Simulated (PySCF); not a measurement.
## SiHCl₃: geometry relaxation

SiHCl₃, SMILES Cl[SiH](Cl)Cl, computed with PBE0-D3(BJ)/def2-SVP geometry optimisation, gas phase (PySCF 2.14.0).

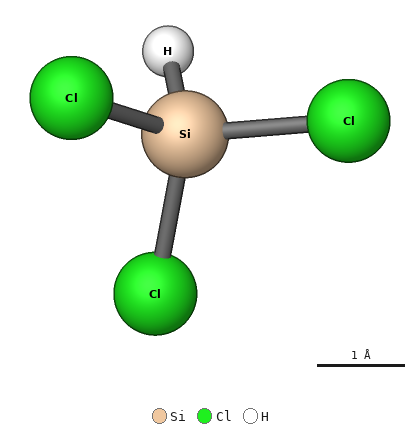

The starting structure (ball-and-stick view, seen at a tilt). Bond lengths as drawn: Cl–Si 1.97 to 2.03 Å and H–Si 1.43 Å.

Results in brief

```csv
quantity,value
outcome,converged
total energy,−1669.748875 hartree
dipole moment,0.97 D
point group,C3v
hardware,"1 CPU thread, shared host"
wall time,12 s
peak memory,0.39 GiB
```

Input
```
{"job": {"xc": "PBE0", "basis": "def2-SVP", "d3": "d3bj", "grid": 2, "kind": "geom", "shake": 0.01}, "charge": 0, "multiplicity": 1}
Si     0.025396    -0.026641     0.113479
Cl    -1.355475    -1.356498    -0.509808
Cl     1.789770    -0.465860    -0.653397
Cl    -0.503712     1.833459    -0.518642
H      0.068970    -0.021285     1.547663
```

The first line tells a small driver script what to run in PySCF; the rest is the geometry in Å.

Launch command:
```bash
OMP_NUM_THREADS=1 python <driver script> task.json out
```

What the program printed
```
step   0  E = -1669.74564026  max force = 0.029483
step   1  E = -1669.74874352  max force = 0.004965
step   2  E = -1669.74884901  max force = 0.002362
step   3  E = -1669.74887484  max force = 0.000357
step   4  E = -1669.74887539  max force = 0.000121
optimisation converged
```

Trajectory as extended XYZ (Å, eV, eV/Å), 5 frames, from step=0 to step=4
```
5
Properties=species:S:1:pos:R:3:forces:R:3 step=0 energy=-45436.09317
Si    0.0254   -0.0266    0.1135   -0.9970   0.6434   0.0500
Cl   -1.3555   -1.3565   -0.5098   -0.4499  -0.4621  -0.2193
Cl    1.7898   -0.4659   -0.6534    1.5161  -0.4436  -0.6163
Cl   -0.5037    1.8335   -0.5186   -0.1371   0.3122  -0.1035
H     0.0690   -0.0213    1.5477    0.0679  -0.0498   0.8891
5
Properties=species:S:1:pos:R:3:forces:R:3 step=1 energy=-45436.17762
Si    0.0349   -0.0162    0.0180    0.1469  -0.2553  -0.2497
Cl   -1.3421   -1.3894   -0.6417    0.1104   0.1379   0.0698
Cl    1.8743   -0.4982   -0.7701   -0.2267   0.0844   0.0921
Cl   -0.5120    1.8447   -0.6207   -0.0012   0.0086   0.0153
H     0.1164   -0.0535    1.4873   -0.0294   0.0245   0.0725
5
Properties=species:S:1:pos:R:3:forces:R:3 step=2 energy=-45436.18049
Si    0.0380   -0.0214    0.0148    0.0863  -0.1215  -0.0768
Cl   -1.3398   -1.3866   -0.6415    0.0448   0.0492   0.0249
Cl    1.8729   -0.4937   -0.7715   -0.1165   0.0408   0.0497
Cl   -0.5104    1.8414   -0.6173   -0.0045   0.0258  -0.0011
H     0.1108   -0.0524    1.4883   -0.0101   0.0056   0.0034
5
Properties=species:S:1:pos:R:3:forces:R:3 step=3 energy=-45436.18119
Si    0.0397   -0.0250    0.0129    0.0184  -0.0037   0.0104
Cl   -1.3364   -1.3859   -0.6430   -0.0065  -0.0090  -0.0073
Cl    1.8708   -0.4885   -0.7705   -0.0070   0.0039   0.0040
Cl   -0.5095    1.8409   -0.6139   -0.0041   0.0124  -0.0027
H     0.1069   -0.0541    1.4872   -0.0008  -0.0036  -0.0044
5
Properties=species:S:1:pos:R:3:forces:R:3 step=4 energy=-45436.18121
Si    0.0397   -0.0252    0.0130    0.0062   0.0025   0.0059
Cl   -1.3352   -1.3865   -0.6452   -0.0039  -0.0054  -0.0058
Cl    1.8711   -0.4865   -0.7697    0.0010   0.0020   0.0006
Cl   -0.5102    1.8415   -0.6124   -0.0022   0.0037   0.0006
H     0.1061   -0.0560    1.4871   -0.0012  -0.0028  -0.0013
```

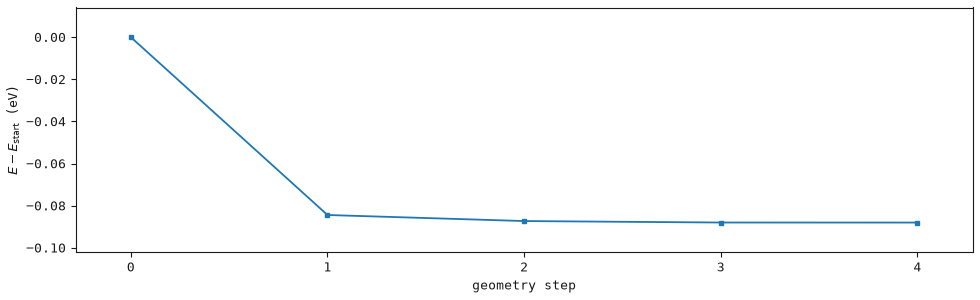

Progress of the relaxation, step by step (steps are counted from 0).

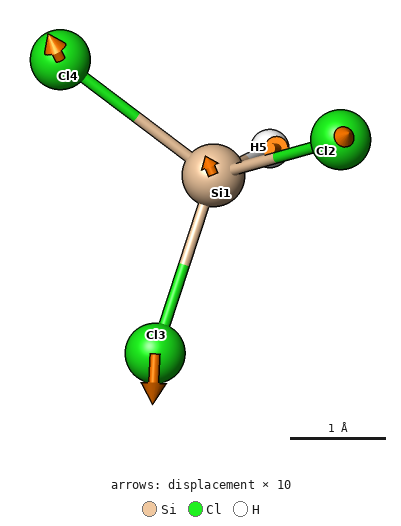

The starting structure with the displacements as orange arrows, magnified 10 times (ball-and-stick view, seen at a tilt). The two geometries are laid on each other by the best rigid fit. After 4 geometry steps the energy has fallen by 0.088 eV. The largest force component goes from 1.5 to 0.0062 eV/Å. Cl3 moves most after the best rigid fit: 0.055 Å. By element the largest moves are Cl 0.055 Å, H 0.042 Å, Si 0.023 Å. Among the contacts that change: Si1–Cl3 1.973 → 2.044 Å, Si1–H5 1.435 → 1.476 Å, Si1–Cl2 2.016 → 2.044 Å, Si1–Cl4 2.035 → 2.044 Å. (Atoms are counted from 1 in the order of the input.)

Hardware: one thread of Arm Neoverse V1. The machine was shared with other jobs.
